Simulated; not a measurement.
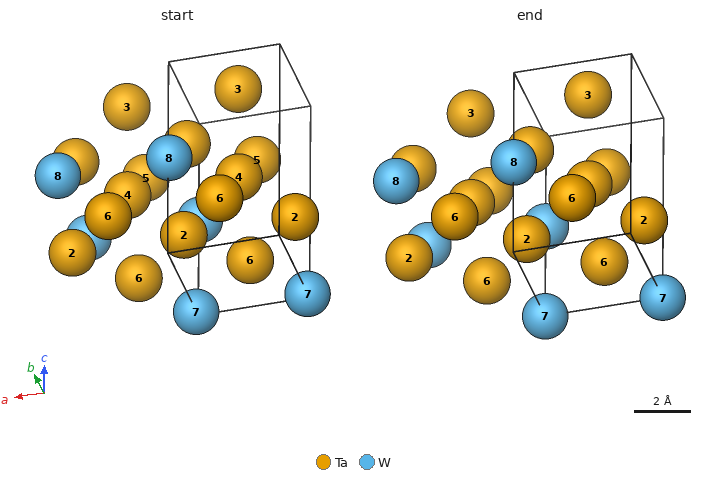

The structure of crystalline Ta$_{3}$W (built on the Cu3Au (L1_2)_221 type) (coarse preliminary run) before (left) and after (right) a relaxation, at one scale.

The picture is a spheres-only view of the cell of the calculation, repeated 2 × 1 × 1 with one cell outlined, seen from a free direction.

Theory: DFT PBE, scalar-relativistic, plane waves, PAW. (plane-wave cutoff 420 eV; k-point mesh 6 × 6 × 4; occupations gaussian; smearing width 0.1 eV; no spin polarisation; cell and atoms relaxed; force threshold 0.015 eV/Å; at most 120 steps)

Question: Summarise the run.

Answer: The run was cut off at its time limit before the relaxation converged, so the last structure is only a point on the way. The energy falls by 208 meV per atom in 2 geometry steps. The largest force component goes from 1.9 to 1.1 eV/Å. The pressure goes from 7.55 to −7.23 GPa. The atom that moves furthest relative to the cell is a Ta atom (0.22 Å along [−1 3 1]). By element the largest moves are Ta 0.22 Å, W 0.17 Å. Cell: a 4.190 → 4.422 Å (+5.5 %), b 4.218 → 4.434 Å (+5.1 %), c 8.063 → 7.607 Å (−5.6 %), α 88.3° → 89.6°, β 90.3° → 89.9°, γ 91.9° → 92.1°. Volume +4.7 %. Near-neighbour distances that change, for instance: Ta–Ta 2.882 → 3.288 Å, Ta–W 2.852 → 3.252 Å, Ta–Ta 2.859 → 3.237 Å, Ta–Ta 2.810 → 3.165 Å. The space group stays P1 (No. 1).

Run time: the PBE cell relaxation behind this (8 atoms in its input) was stopped at its time limit after 4.2 min of wall time on one thread of Arm Neoverse V2, with a peak memory of 0.71 GiB. Command: `dft run input.yaml --threads 1 --pin off --max-ram 2560MiB --backend cpu --events-out ev --progress --plain --runs-dir out`. The host was shared, and the program was a development build.
